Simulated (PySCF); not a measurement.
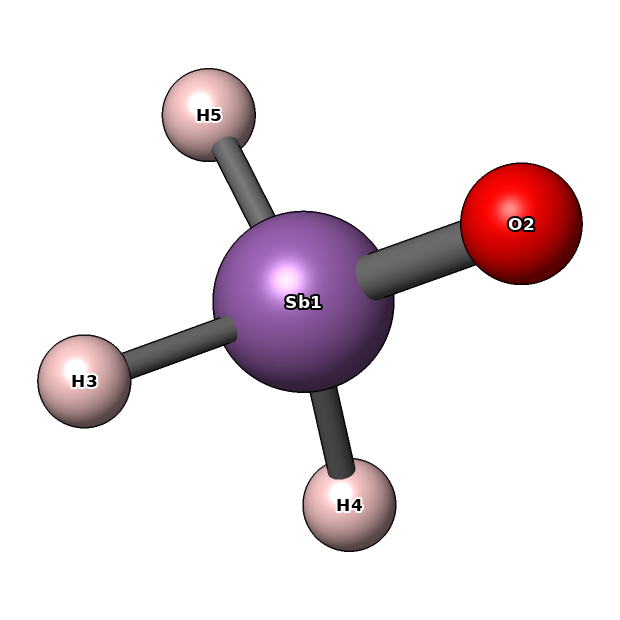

The thickness of each stick grows with its Mayer bond order. Computed geometry: PBE0/def2-TZVP with core potentials optimisation. Method: PBE0/def2-TZVP, core potentials on Sb (PySCF 2.14.0).

List the Mayer bond orders of Sb1–O2, Sb1–H3 (one bond of each equivalent set).

| bond | Mayer order | length (Å) |
| --- | --- | --- |
| Sb1–O2 | 1.69 | 1.810 |
| Sb1–H3 | 0.87 | 1.697 |

Cost: the PySCF run behind this (5 atoms in its input) took 44 s (wall time) on 4 threads (processor not recorded).
